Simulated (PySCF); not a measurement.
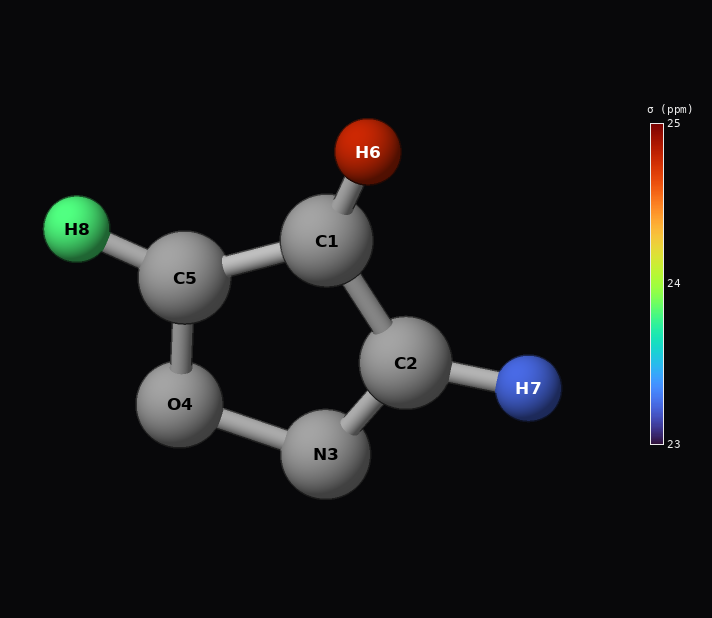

Atoms are coloured by their isotropic NMR shieldings (H only, the others grey). Geometry: a frame of a GFN2-xTB molecular-dynamics simulation, not a minimum. Properties computed with GIAO PBE0/pcSseg-1 NMR shielding, non-relativistic, gas phase (PySCF 2.14.0).

Give the isotropic NMR shieldings of the H atoms atom by atom.

```json
{"atom": "H6", "σ (ppm)": "24.80"}
{"atom": "H7", "σ (ppm)": "23.24"}
{"atom": "H8", "σ (ppm)": "23.81"}
```

Run time: the PBE0/pcSseg-1 NMR shielding run behind this (8 atoms in its input) took 7.7 s (wall time) on one thread of Arm Neoverse N1, with a peak memory of 0.48 GiB. The host was shared with other jobs, which can slow a run.
